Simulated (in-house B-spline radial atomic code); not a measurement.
```
Z = 88
electrons = 87.0
configuration = [Rn] 7s1
hamiltonian = x2c
method = camb3lyp
lmax = 9
rms_radius = 5.7211
spin_polarised = True
box_radius = 23.78
intervals = 69
ion_configuration = [Xe] 4f14 5d10 6s2 6p6
```

Run as:
```bash
python run_gw.py task.json out
```

All-electron spherical atom, scalar X2C, CAM-B3LYP start, no spin-orbit coupling, Breit or QED terms; computed with a B-spline radial code. The quasi-particle equation is solved at full frequency; levels of low quasi-particle weight Z are left out.

Parts of the G₀W₀ correction to each level for Ra II (Ra⁺):

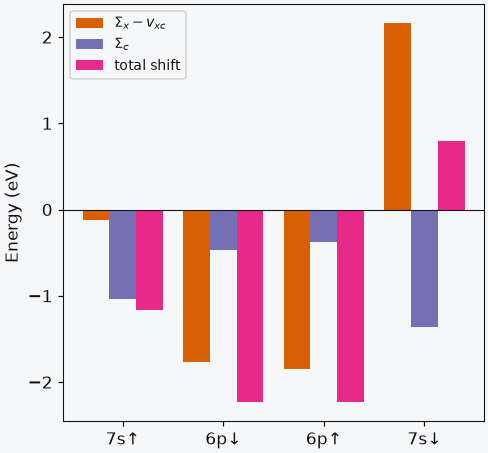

G₀W₀ moves the highest occupied level, 7s↑, from −9.32 to −10.49 eV (renormalisation factor Z = 0.95); the measured removal energy is 10.15 eV, so the error is +0.34 eV. The empty level 7s↓ goes from −6.12 to −5.33 eV.

| Level | Mean field (eV) | Σx − vxc (eV) | Σc (eV) | Z | G₀W₀ (eV) |
| --- | --- | --- | --- | --- | --- |
| 7s↑ | −9.32 | −0.12 | −1.04 | 0.95 | −10.49 |
| 6p↓ | −25.07 | −1.77 | −0.46 | 0.89 | −27.30 |
| 6p↑ | −25.18 | −1.85 | −0.37 | 0.87 | −27.41 |
| 7s↓ | −6.12 | 2.16 | −1.37 | 0.93 | −5.33 |

The run behind this took 31 s of wall time on one thread (processor not recorded).
